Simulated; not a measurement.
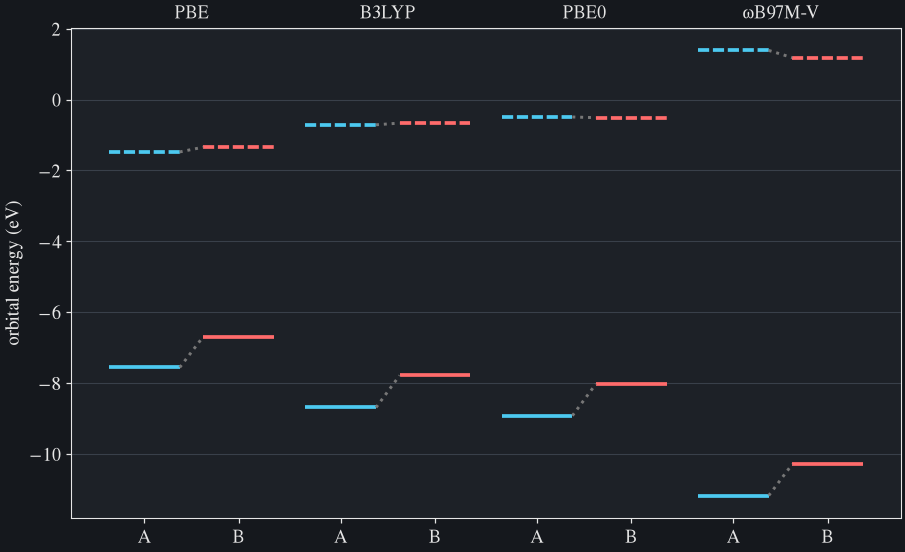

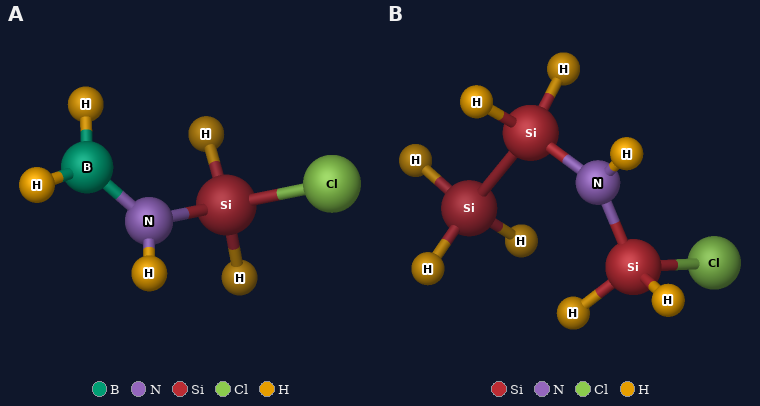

One change: A, BSiNH₅Cl (SMILES BN[SiH2]Cl), becomes B, Si₃NH₈Cl (SMILES [SiH3][SiH2]N[SiH2]Cl). BH₂ on N is replaced by Si₂H₅. HOMO (solid) and LUMO (dashed) computed in def2-TZVPP at PBE0-D4/def2-TZVP geometries, both minima by their frequencies, gas phase. Empty levels above zero depend strongly on the basis.

**What does the change do to HOMO and LUMO?**

PBE: the HOMO rises by 0.87 eV, the LUMO rises by 0.13 eV, and the separation goes from 6.08 to 5.35 eV. B3LYP: the HOMO rises by 0.90 eV, the LUMO rises by 0.05 eV, and the separation goes from 7.98 to 7.12 eV. PBE0: the HOMO rises by 0.90 eV, the LUMO falls by 0.02 eV, and the separation goes from 8.43 to 7.51 eV. ωB97M-V: the HOMO rises by 0.89 eV, the LUMO falls by 0.20 eV, and the separation goes from 12.57 to 11.47 eV.

**Do the functionals agree on the effect?**

Not on every direction; the HOMO shift lies between 0.87 and 0.90 eV and the LUMO shift between −0.20 and 0.13 eV, while the separations themselves differ by up to 6.5 eV between functionals.

Note: one conformer of each flexible molecule.
